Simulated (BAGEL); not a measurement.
**C2H2N2S (SMILES c1csnn1): PBE0/def2-SVP (density fitting with qzvpp-jkfit)**

What is the energy change on altering one bond length of C2H2N2S at PBE0/def2-SVP (density fitting with qzvpp-jkfit)? 

The results are computed with BAGEL 1.2.2.

### 1 The molecule

The species is C2H2N2S (7 atoms), meant as a singlet with charge 0. As SMILES, `c1csnn1`. The coordinates come from a GFN2-xTB relaxation.

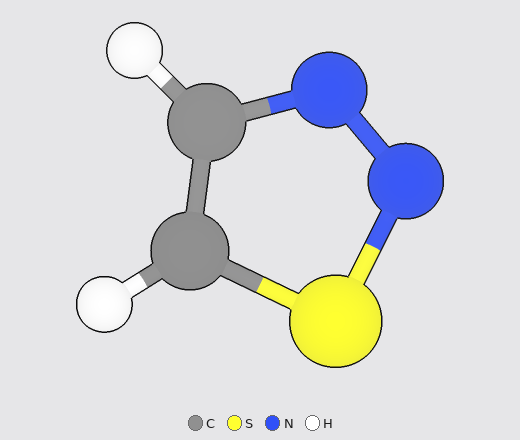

The structure, seen from a chosen angle (carbon grey, sulfur yellow, nitrogen blue, hydrogen white).

### 2 A single-point energy at PBE0/def2-SVP (density fitting with qzvpp-jkfit)

The input, dft.json:

```json
{ "bagel": [

{
  "title": "molecule",
  "basis": "svp",
  "df_basis": "qzvpp-jkfit",
  "angstrom": "true",
  "geometry": [
    { "atom": "C", "xyz": [       0.531610,       0.590150,       0.083870 ] },
    { "atom": "C", "xyz": [      -0.613890,       0.059540,       0.618760 ] },
    { "atom": "S", "xyz": [      -1.042000,      -1.306100,      -0.309050 ] },
    { "atom": "N", "xyz": [       0.273170,      -1.086060,      -1.298310 ] },
    { "atom": "N", "xyz": [       0.972270,      -0.095630,      -0.980860 ] },
    { "atom": "H", "xyz": [       1.068950,       1.453710,       0.426390 ] },
    { "atom": "H", "xyz": [      -1.190120,       0.384400,       1.459200 ] }
  ]
},

{ "title": "ks", "xc_func": "pbe0" },

{ "title": "print", "file": "orbitals.molden", "orbitals": "true" }

]}
```

The run is started by

```bash
$ BAGEL_NUM_THREADS=1 BAGEL dft.json > dft.out
```

Output:

```text
* using 1 threads per process

  ===============================================================
  ===============================================================

  *** Geometry ***

  { "atom" : "C", "xyz" : [      1.004597,      1.115222,      0.158491 ] },
  { "atom" : "C", "xyz" : [     -1.160084,      0.112514,      1.169287 ] },
  { "atom" : "S", "xyz" : [     -1.969095,     -2.468171,     -0.584020 ] },
  { "atom" : "N", "xyz" : [      0.516216,     -2.052356,     -2.453450 ] },
  { "atom" : "N", "xyz" : [      1.837324,     -0.180715,     -1.853557 ] },
  { "atom" : "H", "xyz" : [      2.020023,      2.747114,      0.805760 ] },
  { "atom" : "H", "xyz" : [     -2.249001,      0.726411,      2.757488 ] },

  Number of auxiliary basis functions:      468

  Since a DF basis is specified, we compute 2- and 3-index integrals:
    o Being stored without compression. Storage requirement is 0.026 GB

  Number of basis functions:       84
  Number of electrons      :       44

    * METHOD: MOLECULE                             0.24

  *** Kohn-Sham DFT ***

    * Removing 14079 points whose weight is below 1.00e-10
    * Grid points: 90263

  === Nuclear Repulsion ===
   210.4758589863

       - DIIS with orbital gradients will be used.

  === KS iteration (pbe0 / svp) ===
      0       -552.43016892          0.15395923           0.37
      1       -524.35274243          0.21132530           0.47
      2       -538.44701718          0.18612439           0.37
      3       -573.94774410          0.12678221           0.36
      4       -580.86310487          0.07491750           0.36
      5       -583.83969812          0.03142930           0.36
      6       -583.79144758          0.03273129           0.35
      7       -584.39226517          0.00997714           0.36
      8       -584.43569777          0.00343845           0.34
      9       -584.44017026          0.00144035           0.35
     10       -584.44104980          0.00019122           0.36
     11       -584.44106474          0.00010645           0.35
     12       -584.44106897          0.00006467           0.36
     13       -584.44107104          0.00001425           0.36
     14       -584.44107112          0.00001236           0.36
     15       -584.44107120          0.00000336           0.36
     16       -584.44107120          0.00000130           0.36
     17       -584.44107121          0.00000056           0.38
     18       -584.44107121          0.00000060           0.35
     19       -584.44107121          0.00000012           0.38
     20       -584.44107121          0.00000006           0.35
     21       -584.44107121          0.00000003           0.34
     22       -584.44107121          0.00000001           0.36
    * SCF iteration converged.

    * Permanent dipole moment:
           (    0.727548,    -0.451581,    -1.100758) a.u.

    * METHOD: KS                                   8.95

    * METHOD: PRINT                                0.03

  ===============================================================
```

Wall time 9.6 s (1 thread of AMD EPYC 7B13 (Zen 3), shared host); peak memory 0.37 GiB.

### 3 The distorted shape, same level

The input, job.json:

```json
{ "bagel": [

{
  "title": "molecule",
  "basis": "svp",
  "df_basis": "qzvpp-jkfit",
  "angstrom": true,
  "geometry": [
    { "atom": "C", "xyz": [    0.992610,    0.330253,   -0.588505 ] },
    { "atom": "C", "xyz": [   -0.152890,   -0.200357,   -0.053615 ] },
    { "atom": "S", "xyz": [   -0.581000,   -1.565997,   -0.981425 ] },
    { "atom": "N", "xyz": [    0.734170,   -1.345957,   -1.970685 ] },
    { "atom": "N", "xyz": [    1.433270,   -0.355527,   -1.653235 ] },
    { "atom": "H", "xyz": [    1.529950,    1.193813,   -0.245985 ] },
    { "atom": "H", "xyz": [   -1.190120,    0.384400,    1.459200 ] }
  ]
},
{ "title": "ks", "xc_func": "pbe0" },
{ "title": "print", "file": "orbitals.molden", "orbitals": true }

]}
```

The run is started by

```bash
$ BAGEL_NUM_THREADS=1 BAGEL job.json > job.out
```

Output:

```text
* using 1 threads per process

  ===============================================================
  ===============================================================

  *** Geometry ***

  { "atom" : "C", "xyz" : [      1.875761,      0.624088,     -1.112113 ] },
  { "atom" : "C", "xyz" : [     -0.288920,     -0.378620,     -0.101318 ] },
  { "atom" : "S", "xyz" : [     -1.097931,     -2.959305,     -1.854624 ] },
  { "atom" : "N", "xyz" : [      1.387380,     -2.543490,     -3.724055 ] },
  { "atom" : "N", "xyz" : [      2.708488,     -0.671849,     -3.124161 ] },
  { "atom" : "H", "xyz" : [      2.891186,      2.255980,     -0.464844 ] },
  { "atom" : "H", "xyz" : [     -2.249001,      0.726411,      2.757488 ] },

  Number of auxiliary basis functions:      468

  Since a DF basis is specified, we compute 2- and 3-index integrals:
    o Being stored without compression. Storage requirement is 0.026 GB

  Number of basis functions:       84
  Number of electrons      :       44

    * METHOD: MOLECULE                             0.26

  *** Kohn-Sham DFT ***

    * Removing 13330 points whose weight is below 1.00e-10
    * Grid points: 91012

  === Nuclear Repulsion ===
   207.5119070899

       - DIIS with orbital gradients will be used.

  === KS iteration (pbe0 / svp) ===
      0       -552.61812773          0.15157270           0.35
      1       -524.82015600          0.20215517           0.45
      2       -539.57840552          0.18400397           0.34
      3       -574.67813847          0.11662104           0.33
      4       -578.00824700          0.09391113           0.33
      5       -583.52300725          0.03763896           0.39
      6       -583.82176890          0.02810125           0.44
      7       -584.19893909          0.01471546           0.37
      8       -584.29205644          0.00472976           0.35
      9       -584.30253991          0.00169066           0.34
     10       -584.30415633          0.00052278           0.34
     11       -584.30425067          0.00034172           0.36
     12       -584.30430365          0.00011654           0.36
     13       -584.30431053          0.00002653           0.34
     14       -584.30431081          0.00001987           0.34
     15       -584.30431101          0.00000652           0.35
     16       -584.30431103          0.00000205           0.35
     17       -584.30431103          0.00000095           0.36
     18       -584.30431103          0.00000086           0.35
     19       -584.30431103          0.00000028           0.35
     20       -584.30431103          0.00000009           0.35
     21       -584.30431103          0.00000004           0.35
     22       -584.30431103          0.00000001           0.35
    * SCF iteration converged.

    * Permanent dipole moment:
           (    0.719631,    -0.422079,    -1.064997) a.u.

    * METHOD: KS                                   8.77

    * METHOD: PRINT                                0.03

  ===============================================================
```

It took 9.3 s on 1 thread of AMD EPYC 7B13 (Zen 3), shared host; peak memory 0.38 GiB.

### 4 Outcome

Level: PBE0/def2-SVP (density fitting with qzvpp-jkfit).

| quantity | value |
| --- | --- |
| first shape: total energy | -584.44107 Eh |
| first shape: dipole moment | 3.54 D |
| first shape: HOMO energy | -7.35 eV |
| first shape: LUMO energy | -1.51 eV |
| first shape: HOMO–LUMO gap | 5.83 eV |
| distorted shape: total energy | -584.30431 Eh |
| distorted shape: dipole moment | 3.44 D |
| distorted shape: HOMO energy | -7.45 eV |
| distorted shape: LUMO energy | -3.15 eV |
| distorted shape: HOMO–LUMO gap | 4.30 eV |
| energy change with the C2–H7 bond stretched from 1.070 to 1.925 Å | 3.721 eV |

**Reading.** With the C2–H7 bond stretched from 1.070 to 1.925 Å the energy rises by 3.72 eV (359 kJ/mol). The first shape isn't relaxed at this level, so the change isn't measured from a minimum. A restricted reference can't describe the breaking bond well at this length.
